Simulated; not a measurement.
# Calculations on BNH6S

Part 1: Relaxation

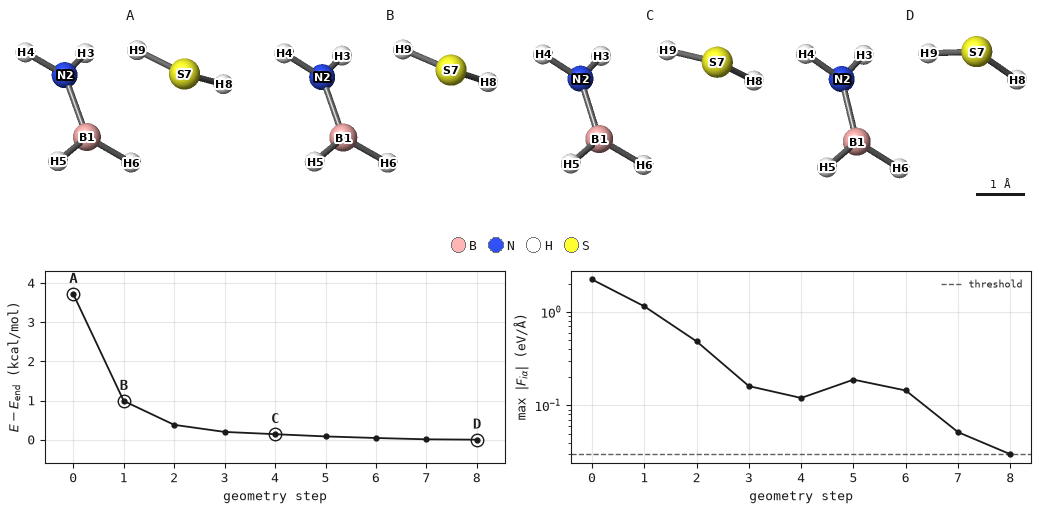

Frames of a relaxation of BNH$_{6}$S, marked on the history of the run. Style: ball-and-stick. Shown at a tilt.

The run was meant to prepare an end point of a later path (reaction) calculation, from a guessed geometry; whether the relaxed structure still is that end point isn't judged here.

These are results of RKS PBE/def2-SVP, not measurements.

Input
```yaml
crystal:
  periodic: [false, false, false]
  atoms:
    - { symbol: B, position_ang: [0.03964, -0.144129, 0.266072] }
    - { symbol: "N", position_ang: [0.04748, -0.354945, 1.726594] }
    - { symbol: H, position_ang: [-0.805297, -0.533243, 2.255213] }
    - { symbol: H, position_ang: [0.899869, -0.414255, 2.280646] }
    - { symbol: H, position_ang: [1.101945, 0.002732, -0.295477] }
    - { symbol: H, position_ang: [-1.022895, -0.194431, -0.318146] }
    - { symbol: S, position_ang: [-0.400841, 2.904861, 0.574248] }
    - { symbol: H, position_ang: [-1.702747, 2.522529, 0.443604] }
    - { symbol: H, position_ang: [-0.156356, 1.885081, 1.478046] }
basis:
  gaussian: { orbitals: def2-SVP }
hamiltonian:
  xc: pbe
relax:
  f_tol: 0.03
  max_steps: 50
output:
  orbitals: {}
```

Launched with:
```bash
dft run input.yaml --threads 1 --pin off --max-ram 2048MiB --backend cpu --events-out ev --progress --plain --runs-dir out
```

> What happens along the run?

The atom that moves furthest after the best rigid fit is S7 (0.55 Å). Largest moves by element: S 0.55 Å, H 0.43 Å, B 0.29 Å, N 0.10 Å. Among the contacts that change: B1–N2 1.476 → 1.400 Å, S7–H9 1.384 → 1.365 Å, B1–H5 1.211 → 1.215 Å. The energy falls by 3.72 kcal/mol in 8 geometry steps. The largest force component goes from 2.2 to 0.03 eV/Å. From step 0 to 1: S7 moves most (0.19 Å), energy −2.73 kcal/mol. From step 1 to 4: S7 moves most (0.22 Å), energy −0.85 kcal/mol. From step 4 to 8: S7 moves most (0.22 Å), energy −0.14 kcal/mol.

Limits of the set-up: the start holds two separate molecules, 2.3 Å apart at their closest, whose relative position is a soft coordinate and is computed without a dispersion correction.

Part 2: Relaxation

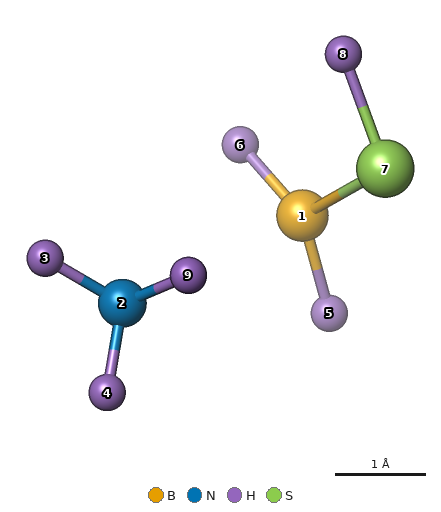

This is the input geometry for a relaxation of BNH₆S. The picture is a ball-and-stick view, seen from a free direction.

The run was meant to prepare an end point of a later path (reaction) calculation, from a guessed geometry; whether the relaxed structure still is that end point isn't judged here.

Computed with RKS PBE/def2-SVP.

Input
```yaml
crystal:
  periodic: [false, false, false]
  atoms:
    - { symbol: B, position_ang: [-0.108104, 0.550771, -0.411472] }
    - { symbol: "N", position_ang: [0.014061, -0.050601, 2.255621] }
    - { symbol: H, position_ang: [-0.781917, -0.353608, 2.832258] }
    - { symbol: H, position_ang: [0.873142, -0.31455, 2.75689] }
    - { symbol: H, position_ang: [1.028135, 0.184755, -0.618155] }
    - { symbol: H, position_ang: [-1.092313, -0.117866, -0.631494] }
    - { symbol: S, position_ang: [-0.278515, 2.356005, 0.004416] }
    - { symbol: H, position_ang: [-1.642279, 2.427222, 0.014022] }
    - { symbol: H, position_ang: [-0.011411, 0.992073, 2.208714] }
basis:
  gaussian: { orbitals: def2-SVP }
hamiltonian:
  xc: pbe
relax:
  f_tol: 0.03
  max_steps: 50
```

Command:
```bash
dft run input.yaml --threads 1 --pin off --max-ram 2048MiB --backend cpu --events-out ev --progress --plain --runs-dir out
```

> Predict the outcome.

The atom that moves furthest after the best rigid fit is H4 (0.93 Å). Largest moves by element: H 0.93 Å, B 0.64 Å, N 0.48 Å, S 0.22 Å. Among the contacts that change: B1–N2 2.737 → 1.652 Å, B1–S7 1.860 → 1.900 Å, B1–H5 1.211 → 1.227 Å, N2–H9 1.044 → 1.032 Å. New bonds form, among them: B1–N2 (2.74 → 1.65 Å). Bond angles that change, for instance: H5–B1–H6 124.4° → 114.5°, H5–B1–S7 114.7° → 108.8°, H6–B1–S7 120.2° → 115.3°. After 11 accepted moves (14 points after the start) the energy has fallen by 20.7 kcal/mol. The largest force component goes from 0.79 to 0.01 eV/Å. The line search rejected the trial steps at points 4, 8, 12 of the run, counted from 0.

Final geometry:

```xyz
9

B    -0.0464    0.4837    0.2195
N     0.0279    0.2000    1.8450
H    -0.9031    0.2805    2.2815
H     0.4080   -0.7336    2.0701
H     1.0989    0.3044   -0.1835
H    -0.8705   -0.3114   -0.2200
S    -0.4915    2.3177    0.0000
H    -1.8468    2.2160    0.1102
H     0.6243    0.9169    2.2880
```

The end point in the same view:

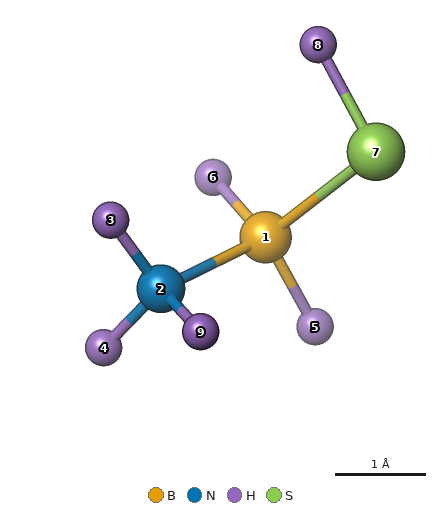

Limits of the set-up: the start holds two separate molecules, 2.6 Å apart at their closest, whose relative position is a soft coordinate and is computed without a dispersion correction.

Part 3: Path

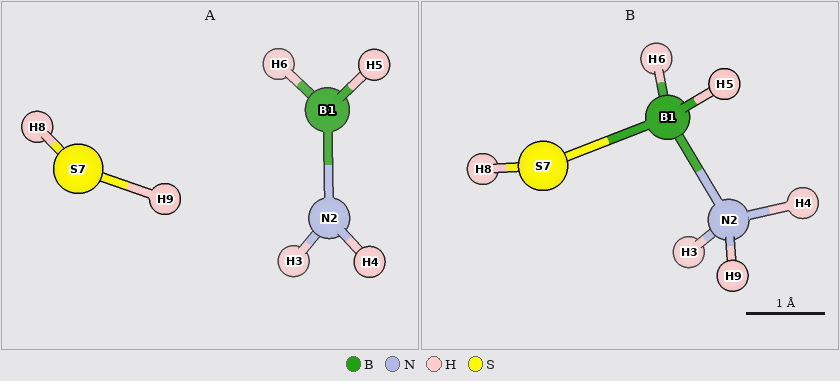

The two relaxed end points of a path for BNH6S, made up at the start of BNH4 and H₂S. The picture is a ball-and-stick view, seen at a tilt.

Method: RKS PBE/def2-SVP.

Run with 7 movable images; climbing image; force threshold 0.05 eV/Å; iteration limit 60.

Start:
```xyz
9

B     0.1033   -0.4268    0.2684
N     0.0917   -0.4224    1.6685
H    -0.7575   -0.5309    2.2250
H     0.9390   -0.3600    2.2360
H     1.1661   -0.3257   -0.3125
H    -0.9546   -0.5282   -0.3244
S    -0.5357    3.3002    0.9193
H    -1.7362    2.9450    0.3826
H    -0.3154    2.0231    1.3480
```

End:
```xyz
9

B    -0.0795    0.5263    0.2048
N     0.0735    0.1513    1.8062
H    -0.8363    0.1983    2.2897
H     0.4700   -0.7901    1.9594
H     1.0466    0.3806   -0.2610
H    -0.9183   -0.2502   -0.2404
S    -0.5464    2.3655    0.1117
H    -1.8944    2.2452    0.2794
H     0.6855    0.8473    2.2610
```

> What barrier does the band find between them, and by what path?

The energy climbs by 57.1 kJ/mol to image 4 and then falls by 100.2 kJ/mol, so the end point sits at −43.0 kJ/mol. Breaking: S7–H9 (1.36 → 1.50 at the top → 2.91 Å). Forming: B1–S7 (3.84 → 2.22 at the top → 1.90 Å), N2–H9 (2.50 → 1.57 at the top → 1.03 Å). The band is converged. At the top, the vibrational analysis gives one imaginary mode (700i cm⁻¹), as a transition state must have.

Energies of the converged images:

| image | path (Å) | E (kJ/mol) |
| --- | --- | --- |
| 0 | 0.00 | 0.0 |
| 1 | 0.47 | 0.8 |
| 2 | 0.95 | 5.8 |
| 3 | 1.42 | 26.6 |
| 4 | 1.89 | 57.1 |
| 5 | 2.42 | -10.9 |
| 6 | 2.95 | -38.0 |
| 7 | 3.48 | -41.3 |
| 8 | 4.01 | -43.0 |

The geometry at the top of the path:

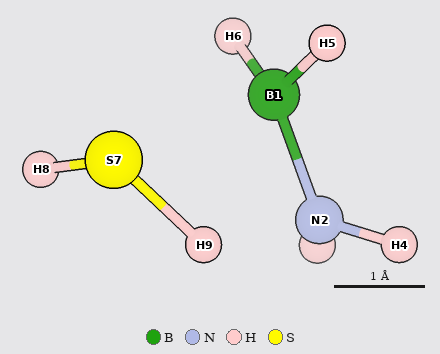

Limits of the set-up: the start holds two separate molecules, 2.5 Å apart at their closest, whose relative position is a soft coordinate and is computed without a dispersion correction.

The run took 3.4 min on 1 thread of Arm Neoverse V2, on a shared host, peak memory 0.14 GiB.
